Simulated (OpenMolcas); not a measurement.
# Multiconfigurational calculation for Nb³⁺ complex

Nb³⁺ with 6 ligands (H2O; octahedron, 2.08 Å), with no charges around it. Computed at this level: state-averaged CASSCF, active space 2 electrons in the shell 4d, basis ANO-RCC-VTZP on the metal and ANO-RCC-VDZP on the ligands, DKH2 scalar Hamiltonian, spin-orbit coupling by RASSI with atomic mean-field integrals (OpenMolcas).

The input:
```
&GATEWAY
Coord
19

Nb 0.0 0.0 0.0
O 2.080000 0.000000 0.000000
H 2.656978 0.779741 0.000000
H 2.656978 -0.779741 0.000000
O 0.000000 2.080000 0.000000
H 0.000000 2.656978 0.779741
H 0.000000 2.656978 -0.779741
O -2.080000 0.000000 0.000000
H -2.656978 0.779741 0.000000
H -2.656978 -0.779741 0.000000
O 0.000000 -2.080000 0.000000
H 0.000000 -2.656978 0.779741
H 0.000000 -2.656978 -0.779741
O 0.000000 0.000000 2.080000
H 0.779741 0.000000 2.656978
H -0.779741 0.000000 2.656978
O 0.000000 0.000000 -2.080000
H 0.779741 0.000000 -2.656978
H -0.779741 0.000000 -2.656978
Basis=Nb.ANO-RCC-VTZP,H.ANO-RCC-VDZP,O.ANO-RCC-VDZP
Group=XYZ
NoMove
AngMom=0.0 0.0 0.0
AMFI
RICD
&SEWARD
&RASSCF
FileOrb=start.orb
Symmetry=1
Spin=3
nActEl=2 0 0
Inactive=24 24
Ras2=5 0
CIRoot=10 10 1
SDav=10
CIMx=300
Iter=150 100
PrWF=0.3
OrbListing=Nothing
MaxOrb=1
LevShft=1.0
>>> COPY $Project.JobIph JOB001
&RASSCF
FileOrb=start.orb
Symmetry=1
Spin=1
nActEl=2 0 0
Inactive=24 24
Ras2=5 0
CIRoot=15 15 1
SDav=15
CIMx=300
Iter=150 100
PrWF=0.3
OrbListing=Nothing
MaxOrb=0
LevShft=1.0
>>> COPY $Project.JobIph JOB002
&RASSI
NrOfJobIphs=2 10 15
1 2 3 4 5 6 7 8 9 10
1 2 3 4 5 6 7 8 9 10 11 12 13 14 15
IphNames
JOB001
JOB002
EJob
SpinOrbit
DIPRint=1.0
SOCoupling=1000.0
Subsets=2
Property=9
'ANGMOM' 1 'ANGMOM' 2 'ANGMOM' 3 'MLTPL  1' 1 'MLTPL  1' 2 'MLTPL  1' 3
'AMFI' 1 'AMFI' 2 'AMFI' 3
SOProperty=3
'ANGMOM' 1 'ANGMOM' 2 'ANGMOM' 3
```

The file start.orb holds starting orbitals from an earlier step. A driver script formed the levels outside the program, from RASSI's spin-orbit matrix and the active-space energies, averaged over the components of each term or state.

Hardware: 1 thread of Arm Neoverse V1, 24 GiB of memory available, shared host.

Run as:
```bash
OMP_NUM_THREADS=1 MOLCAS_MEM=2457 MOLCAS_PROJECT=a pymolcas a.inp > a.log  # once for each step of the input, in one work folder
```

The program's output (extracts):
```
--- SEWARD ---
Basis set label: NB.ANO-RCC...7S6P4D2F1G.

      Electronic valence basis set:
      ------------------
      Associated Effective Charge  41.000000 au
      Associated Actual Charge     41.000000 au
      Nuclear Model: Point charge

      Shell  nPrim  nBasis  Cartesian Spherical Contaminant
         s      21       7        X
         p      18       6        X
         d      13       4                 X
         f       6       2                 X
         g       4       1                 X
                  Relativistic Douglas-Kroll-Hess integrals:
                    - DKH order of Hamiltonian: 2
                    - DKH order of Properties : 0
                  Atomic mean-field integrals
--- RASSCF ---
Wave function specifications:
      -----------------------------

      Number of closed shell electrons          96
      Number of electrons in active shells       2
      Max number of holes in RAS1 space          0
      Max nr of electrons in RAS3 space          0
      Number of inactive orbitals               48
      Number of active orbitals                  5
      Number of secondary orbitals             159
      Spin quantum number                      1.0
      State symmetry                             1
Orbital specifications:
      -----------------------

      Symmetry species                           1   2
                                                ag  au
      Frozen orbitals                            0   0
      Inactive orbitals                         24  24
      Active orbitals                            5   0
      RAS1 orbitals                              0   0
      RAS2 orbitals                              5   0
      RAS3 orbitals                              0   0
      Secondary orbitals                        79  80
      Deleted orbitals                           0   0
      Number of basis functions                108 104
      Number of CSFs                            10
      Number of root(s) required                10
      Iter CI   SX   CI       RASSCF       Energy    max ROT     max BLB   max BLB  Level Ln srch  Step   QN
          iter iter root      energy       change     param      element    value   shift minimum  type update
 Nr of preliminary CI iterations:   1
      Total energies have been shifted. Add                -4000.00 au
        1   1   12    0  -272.21043355    0.00E+00   9.14E-02   19  58 1  2.24E-01*  0.76   0.00    SX    NO
        2   1   12    0  -272.45722006   -2.47E-01*  4.19E-02   21  29 1  1.16E-01*  0.86   0.00    SX    NO
        3   1   11    0  -272.50280267   -4.56E-02*  2.15E-02   21  29 1  6.06E-02*  0.88   0.00    SX    NO
        4   1   11    0  -272.51494881   -1.21E-02*  1.14E-02   20  27 1  3.24E-02*  0.89   0.00    SX    NO
        5   1   11    0  -272.51879176   -3.84E-03*  1.42E-02   20  27 1  1.76E-02*  0.89   2.37    LS   YES
        6   1   10    0  -272.52071451   -1.92E-03* -2.80E-03   19  30 1 -4.96E-03*  0.90   1.10    QN   YES
        7   1   10    0  -272.52086694   -1.52E-04* -2.22E-03   24  25 1 -2.67E-03*  0.89   1.81    LS   YES
        8   1    9    0  -272.52090548   -3.85E-05*  1.17E-03   20  27 1 -2.32E-03*  0.89   1.03    QN   YES
        9   1    9    0  -272.52093153   -2.61E-05*  7.57E-04   20  27 1 -9.57E-04*  0.89   1.65    LS   YES
       10   1    9    0  -272.52093644   -4.90E-06*  4.46E-04   19  58 1  8.16E-04*  0.89   1.01    QN   YES
       11   1    8    0  -272.52094016   -3.72E-06*  3.59E-04   19  58 1  3.97E-04*  0.89   1.81    LS   YES
       12   1    8    0  -272.52094110   -9.42E-07* -1.01E-04   19  51 1 -2.31E-04*  0.89   1.00    QN   YES
       13   1    7    0  -272.52094135   -2.50E-07* -6.70E-05   19  51 1 -8.59E-05   0.89   1.66    LS   YES
       14   1    7    0  -272.52094140   -4.75E-08* -2.95E-05    6  44 2 -7.84E-05   0.89   1.00    QN   YES
       15   1    6    0  -272.52094142   -2.13E-08*  2.76E-05   19  30 1  2.25E-05   0.89   1.45    QN   YES
       16   1    5    0  -272.52094143   -5.23E-09   1.44E-05    4  42 2  7.50E-06   0.89   1.19    QN   YES
      Convergence after 16 iterations
       17   1    5    0  -272.52094143   -6.97E-10   1.44E-05    6  27 1  3.86E-06   0.89   1.19    QN   YES
      Natural orbitals and occupation numbers for root  1
      sym 1:   0.996018   0.003982   0.003982   0.996018  -0.000000
      Natural orbitals and occupation numbers for root  2
      sym 1:   0.988337   0.988337   0.011663   0.011663  -0.000000
      Natural orbitals and occupation numbers for root  3
      sym 1:   0.003994   0.996006   0.003994   0.996006  -0.000000
::    RASSCF root number  1 Total energy:  -4272.63804981
::    RASSCF root number  2 Total energy:  -4272.63804981
::    RASSCF root number  3 Total energy:  -4272.63804981
::    RASSCF root number  4 Total energy:  -4272.50711809
::    RASSCF root number  5 Total energy:  -4272.50711809
::    RASSCF root number  6 Total energy:  -4272.50711809
::    RASSCF root number  7 Total energy:  -4272.46846974
::    RASSCF root number  8 Total energy:  -4272.46846974
::    RASSCF root number  9 Total energy:  -4272.46846974
::    RASSCF root number 10 Total energy:  -4272.36850131
--- RASSCF ---
Wave function specifications:
      -----------------------------

      Number of closed shell electrons          96
      Number of electrons in active shells       2
      Max number of holes in RAS1 space          0
      Max nr of electrons in RAS3 space          0
      Number of inactive orbitals               48
      Number of active orbitals                  5
      Number of secondary orbitals             159
      Spin quantum number                      0.0
      State symmetry                             1
Orbital specifications:
      -----------------------

      Symmetry species                           1   2
                                                ag  au
      Frozen orbitals                            0   0
      Inactive orbitals                         24  24
      Active orbitals                            5   0
      RAS1 orbitals                              0   0
      RAS2 orbitals                              5   0
      RAS3 orbitals                              0   0
      Secondary orbitals                        79  80
      Deleted orbitals                           0   0
      Number of basis functions                108 104
      Number of CSFs                            15
      Number of root(s) required                15
      Iter CI   SX   CI       RASSCF       Energy    max ROT     max BLB   max BLB  Level Ln srch  Step   QN
          iter iter root      energy       change     param      element    value   shift minimum  type update
 Nr of preliminary CI iterations:   1
      Total energies have been shifted. Add                -4000.00 au
        1   1   10    0  -272.47448927    0.00E+00  -6.65E-03   25  31 1 -3.91E-03*  0.88   0.00    SX    NO
        2   1   10    0  -272.47486687   -3.78E-04*  3.49E-03   20  29 1  2.91E-03*  0.88   0.00    SX    NO
        3   1   10    0  -272.47500372   -1.37E-04*  2.53E-03   20  29 1  1.88E-03*  0.88   0.00    SX    NO
        4   1   10    0  -272.47506274   -5.90E-05*  1.91E-03   20  29 1  1.21E-03*  0.88   0.00    SX    NO
        5   1    9    0  -272.47509061   -2.79E-05*  2.83E-03   20  29 1  7.72E-04*  0.88   2.50    LS   YES
        6   1    8    0  -272.47511397   -2.34E-05*  1.68E-03   29  35 1 -3.33E-04*  0.88   1.60    LS   YES
        7   1    9    0  -272.47511783   -3.86E-06* -6.05E-04   20  29 1 -2.52E-04*  0.88   1.01    QN   YES
        8   1    8    0  -272.47512026   -2.43E-06* -9.02E-04   20  29 1 -2.01E-04*  0.88   2.50    LS   YES
        9   1    7    0  -272.47512209   -1.83E-06* -3.74E-04   20  29 1 -1.24E-04*  0.88   1.35    QN   YES
       10   1    7    0  -272.47512235   -2.56E-07* -8.83E-05   11  43 2 -4.56E-05   0.88   1.21    QN   YES
       11   1    6    0  -272.47512238   -3.30E-08*  2.16E-05   11  43 2 -1.94E-05   0.88   1.37    QN   YES
       12   1    5    0  -272.47512239   -5.51E-09   5.31E-06   22  25 1  7.03E-06   0.88   1.15    QN   YES
      Convergence after 12 iterations
       13   1    5    0  -272.47512239   -4.95E-10   5.31E-06   22  25 1  3.72E-06   0.88   1.15    QN   YES
      Natural orbitals and occupation numbers for root  1
      sym 1:   0.306941   0.368235   0.000020   1.324775   0.000029
      Natural orbitals and occupation numbers for root  2
      sym 1:   1.166305   0.045524   0.000001   0.787775   0.000394
      Natural orbitals and occupation numbers for root  3
      sym 1:   0.801528   1.156971   0.000451   0.041049   0.000001
::    RASSCF root number  1 Total energy:  -4272.59396346
::    RASSCF root number  2 Total energy:  -4272.59396346
::    RASSCF root number  3 Total energy:  -4272.59396346
::    RASSCF root number  4 Total energy:  -4272.59379044
::    RASSCF root number  5 Total energy:  -4272.59379044
::    RASSCF root number  6 Total energy:  -4272.53704702
::    RASSCF root number  7 Total energy:  -4272.45799535
::    RASSCF root number  8 Total energy:  -4272.45799535
::    RASSCF root number  9 Total energy:  -4272.45799535
::    RASSCF root number 10 Total energy:  -4272.44778933
::    RASSCF root number 11 Total energy:  -4272.44778933
::    RASSCF root number 12 Total energy:  -4272.44778933
::    RASSCF root number 13 Total energy:  -4272.31912097
::    RASSCF root number 14 Total energy:  -4272.31912097
::    RASSCF root number 15 Total energy:  -4272.26472153
--- RASSI ---
SPIN-FREE ENERGIES:
  (Shifted by EMIN (a.u.) =      -4272.6380498144)

 SF State       Relative EMIN(au)   Rel lowest level(eV)    D:o, cm**(-1)

     1             0.0000000000        0.0000000000              0.0000
     2             0.0000000000        0.0000000000              0.0000
     3             0.0000000000        0.0000000000              0.0000
    11             0.0440863512        1.1996507317           9675.8357
    12             0.0440863512        1.1996507317           9675.8357
    13             0.0440863512        1.1996507317           9675.8357
    14             0.0442593695        1.2043587977           9713.8088
    15             0.0442593695        1.2043587977           9713.8088
    16             0.1010027992        2.7484261801          22167.5521
     4             0.1309317196        3.5628335952          28736.1909
     5             0.1309317196        3.5628335952          28736.1909
     6             0.1309317196        3.5628335952          28736.1909
     7             0.1695800757        4.6145089395          37218.5246
     8             0.1695800757        4.6145089395          37218.5246
     9             0.1695800757        4.6145089395          37218.5246
    17             0.1800544659        4.8995316171          39517.3875
    18             0.1800544659        4.8995316171          39517.3875
    19             0.1800544659        4.8995316171          39517.3875
    20             0.1902604855        5.1772515592          41757.3499
    21             0.1902604855        5.1772515592          41757.3499
    22             0.1902604855        5.1772515592          41757.3499
    10             0.2695485002        7.3347883508          59159.0577
    23             0.3189288493        8.6784961024          69996.7916
    24             0.3189288493        8.6784961024          69996.7916
    25             0.3733282862       10.1587801912          81936.0880
     Dipole printing threshold changed to   1.00000000E+00
Eigenvalues of complex Hamiltonian:
   -----------------------------------
  (Shifted by EMIN (a.u.) =      -4272.6380498144)

 SO State       Relative EMIN(au)   Rel lowest level(eV)    D:o, cm**(-1)

     1            -0.0017955375        0.0000000000              0.0000
     2            -0.0017955375        0.0000000000              0.0000
     3            -0.0017193193        0.0020740030             16.7280
     4            -0.0017193193        0.0020740030             16.7280
     5            -0.0017193193        0.0020740030             16.7280
     6             0.0014653995        0.0887346156            715.6929
     7             0.0014653995        0.0887346156            715.6929
     8             0.0014653995        0.0887346156            715.6929
     9             0.0029472643        0.1290582108           1040.9247
    10             0.0439914421        1.2459271880          10049.0805
    11             0.0439914421        1.2459271880          10049.0805
    12             0.0439914421        1.2459271880          10049.0805
    13             0.0442555177        1.2531130499          10107.0384
    14             0.0442555177        1.2531130499          10107.0384
    15             0.1009386163        2.7955387412          22547.5405
    16             0.1296641672        3.5772008020          28852.0702
    17             0.1303382016        3.5955422105          29000.0037
    18             0.1303382016        3.5955422106          29000.0037
    19             0.1303382016        3.5955422106          29000.0037
    20             0.1315524658        3.6285840242          29266.5039
    21             0.1315524658        3.6285840243          29266.5039
    22             0.1315524658        3.6285840243          29266.5039
    23             0.1315917519        3.6296530522          29275.1262
    24             0.1315917519        3.6296530521          29275.1262
    25             0.1678287309        4.6157114844          37228.2238
    26             0.1686761328        4.6387704645          37414.2070
    27             0.1686761328        4.6387704644          37414.2070
    28             0.1686761328        4.6387704645          37414.2070
    29             0.1702412089        4.6813583563          37757.7015
    30             0.1702412089        4.6813583563          37757.7015
    31             0.1702412089        4.6813583564          37757.7015
    32             0.1705940566        4.6909598305          37835.1426
    33             0.1705940566        4.6909598306          37835.1426
    34             0.1803444780        4.9562823140          39975.1128
    35             0.1803444780        4.9562823140          39975.1128
    36             0.1803444780        4.9562823140          39975.1128
    37             0.1903458505        5.2284335241          42170.1603
    38             0.1903458505        5.2284335241          42170.1603
    39             0.1903458505        5.2284335241          42170.1603
    40             0.2697375336        7.3887912754          59594.6207
    41             0.2697375336        7.3887912754          59594.6207
Weights of the five most important spin-orbit-free states for each spin-orbit state.

 SO State  Total energy (au)           Spin-free states, spin, and weights
 -------------------------------------------------------------------------------------------------------
    1        -0.001796       3 1.0  0.4923    1 1.0  0.3078    2 1.0  0.1965   15 0.0  0.0015   14 0.0  0.0008
    2        -0.001796       2 1.0  0.4679    1 1.0  0.3566    3 1.0  0.1721   14 0.0  0.0015   15 0.0  0.0008
    3        -0.001719       2 1.0  0.4582    3 1.0  0.4173    1 1.0  0.1222   13 0.0  0.0009   11 0.0  0.0006
    4        -0.001719       1 1.0  0.4750    3 1.0  0.3729    2 1.0  0.1498   12 0.0  0.0012   13 0.0  0.0002
    5        -0.001719       1 1.0  0.4005    2 1.0  0.3896    3 1.0  0.2075   11 0.0  0.0008   13 0.0  0.0005
    6         0.001465       3 1.0  0.4975    2 1.0  0.2995    1 1.0  0.2025    4 1.0  0.0002    5 1.0  0.0001
    7         0.001465       1 1.0  0.4101    2 1.0  0.4063    3 1.0  0.1830    5 1.0  0.0001    6 1.0  0.0001
    8         0.001465       1 1.0  0.3869    3 1.0  0.3189    2 1.0  0.2936    6 1.0  0.0001    4 1.0  0.0001
    9         0.002947       3 1.0  0.3329    2 1.0  0.3329    1 1.0  0.3329   16 0.0  0.0011    7 1.0  0.0001
   10         0.043991      13 0.0  0.9966    2 1.0  0.0006    1 1.0  0.0006    6 1.0  0.0005    3 1.0  0.0005
   11         0.043991      12 0.0  0.9966    1 1.0  0.0008    6 1.0  0.0006    2 1.0  0.0005    5 1.0  0.0005
   12         0.043991      11 0.0  0.9966    3 1.0  0.0008    4 1.0  0.0007    2 1.0  0.0005    5 1.0  0.0005
```

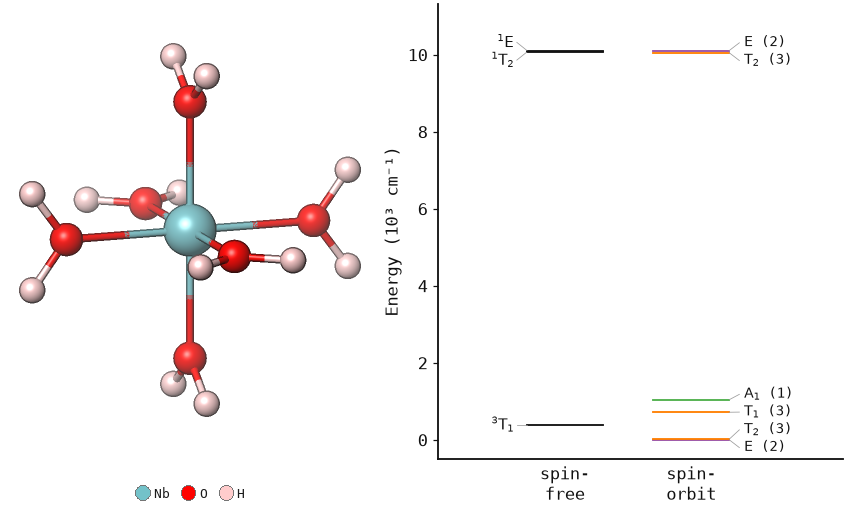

Figure 1. Nb³⁺ (4d²) with 6 ligands, H₂O, at 2.08 Å (arrangement: octahedron, Th), and its levels. Labels give the representation in O, Td, D4 or D3 as the site allows (double group for half-integer spin) where it could be assigned and, in brackets, the degeneracy; spin-free states, where drawn, share the zero of the spin-orbit levels. The ground level is E, doubly degenerate, 100 % from states of spin multiplicity 3. Its principal g values are all close to zero. The next level lies at 17 cm⁻¹ (T₂). The lowest spin-free state is ³T₁. The active orbitals hold 79 to 90 % metal character (Löwdin), and the Mulliken charge of the metal is +2.51.

Summary:

- outcome: converged
- energy of the lowest spin-free term: −4272.63805 hartree
- energy of the lowest spin-orbit level: −4272.63985 hartree
- largest spread among components of a term: 0.0 cm⁻¹
- wall time: 60 s
- peak memory: 0.4 GiB

Remarks:

Without dynamic correlation the splittings between terms come out too large, often by 20 to 50 %. To bear in mind: covalent bonds, ligand orbitals missing from the active space; distances are set from ionic radii, not optimised.
